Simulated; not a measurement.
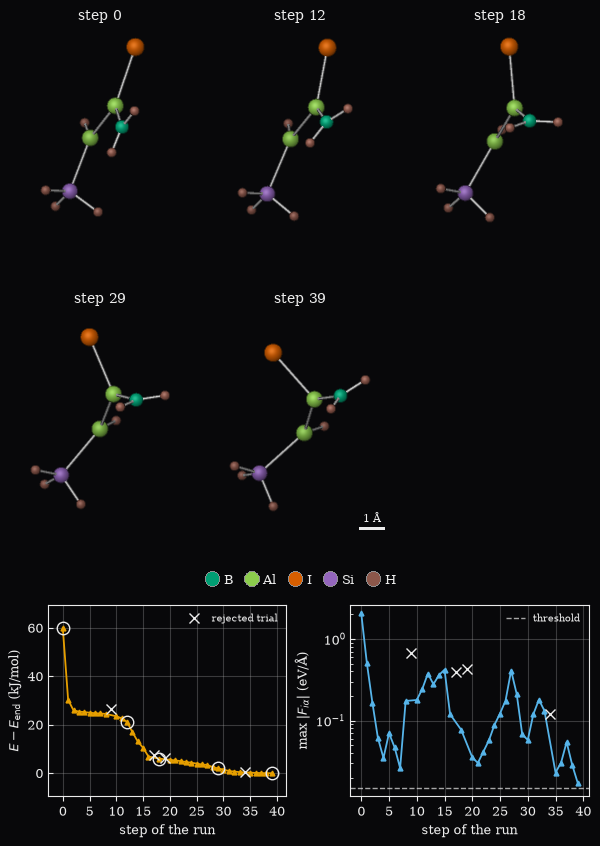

Frames of a relaxation of Al₂BSiH₆I, marked on the history of the run. The picture is a ball-and-stick view, seen from a free direction.

The run was meant to prepare an end point of a later path (torsion) calculation, from a guessed geometry; whether the relaxed structure still is that end point isn't judged here.

Theory: RKS B3LYP-D4/def2-SVP.

The input:
```yaml
crystal:
  periodic: [false, false, false]
  atoms:
    - { symbol: B, position_ang: [0.0363, 2.299, 1.0371] }
    - { symbol: Al, position_ang: [0.5493, 1.5568, -0.7985] }
    - { symbol: I, position_ang: [1.4751, 3.1015, -2.6515] }
    - { symbol: Al, position_ang: [0.3804, -0.8661, -1.2079] }
    - { symbol: Si, position_ang: [-0.5686, -2.2511, 0.4884] }
    - { symbol: H, position_ang: [-0.4481, 1.6479, 1.8597] }
    - { symbol: H, position_ang: [0.1269, 3.5036, 1.2351] }
    - { symbol: H, position_ang: [0.774, -1.4945, -2.612] }
    - { symbol: H, position_ang: [-0.6199, -3.6213, 0.0847] }
    - { symbol: H, position_ang: [0.2947, -2.1486, 1.7163] }
    - { symbol: H, position_ang: [-1.9349, -1.7841, 0.8692] }
basis:
  gaussian: { orbitals: def2-SVP }
hamiltonian:
  xc: b3lyp
  dispersion: d4
relax:
  f_tol: 0.015
  max_steps: 40
```

Command:
```bash
dft run input.yaml --threads 2 --pin off --max-ram 3072MiB --backend cpu --events-out ev --progress --plain --runs-dir out
```

Question: Describe the path.

Answer: The relaxation stopped without meeting its thresholds, so the last structure isn't shown to be converged. It used up its limit of 40 steps. The largest move after the best rigid fit is that of I3, 2.79 Å. By element the largest moves are I 2.79 Å, H 1.83 Å, B 1.02 Å, Al 0.76 Å, Si 0.63 Å. Near-neighbour distances that change, for instance: Al2–Al4 2.463 → 2.564 Å, Al4–Si5 2.387 → 2.467 Å, Si5–H9 1.429 → 1.497 Å, B1–Al2 2.045 → 2.111 Å. Among the angles between lasting bonds that change: B1–Al2–Al4 119.3° → 146.2°, I3–Al2–Al4 119.6° → 103.9°, B1–Al2–I3 121.1° → 109.9°. Among other motions, groups turn about Al2–Al4 by about 90°, B1–Al2 by about 85°, Al4–Si5 by about 35°. Over 35 accepted moves (39 points after the start) the energy falls by 60.0 kJ/mol. The largest force component goes from 2.1 to 0.017 eV/Å. The line search rejected the trial steps at points 9, 17, 19, 34 of the run, counted from 0. Cost: 2.3 min on 2 threads of Intel(R) Xeon(R) Platinum 8488C (Sapphire Rapids), on a shared host, peak memory 0.36 GiB. From step 0 to 12: H6 moves most (0.70 Å), energy −38.8 kJ/mol. From step 12 to 18: I3 moves most (0.85 Å), energy −15.2 kJ/mol. From step 18 to 29: I3 moves most (0.85 Å), energy −4.00 kJ/mol. From step 29 to 39: I3 moves most (0.85 Å), energy −2.02 kJ/mol.
